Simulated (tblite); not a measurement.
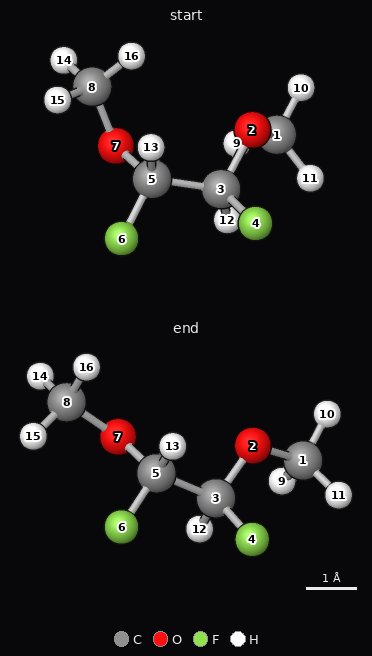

The structure of C$_{4}$H$_{8}$F$_{2}$O$_{2}$ before (top) and after (bottom) a relaxation, at one scale.

A ball-and-stick model, seen at a tilt.

Level of theory: GFN2-xTB geometry optimisation, gas phase (tblite). 

> What changed between the two?

The largest moves after the best rigid fit, 1.08 Å, are those of H9 and H16. Largest moves by element: H 1.08 Å, C 0.60 Å, F 0.56 Å, O 0.48 Å. Among the contacts that change: C3–C5 1.484 → 1.533 Å, C5–O7 1.394 → 1.362 Å, C1–H11 1.120 → 1.093 Å, O2–C3 1.382 → 1.362 Å. Bond angles that change, for instance: C1–O2–C3 105.1° → 114.3°, O7–C5–H13 106.5° → 113.7°, F6–C5–H13 110.8° → 105.8°. Groups turn about C5–O7 by about 50°, O2–C3 by about 45°. Over 102 geometry steps the energy falls by 0.680 eV. Cost: 0.46 s on 1 thread of Arm Neoverse V2, with other jobs on the host.
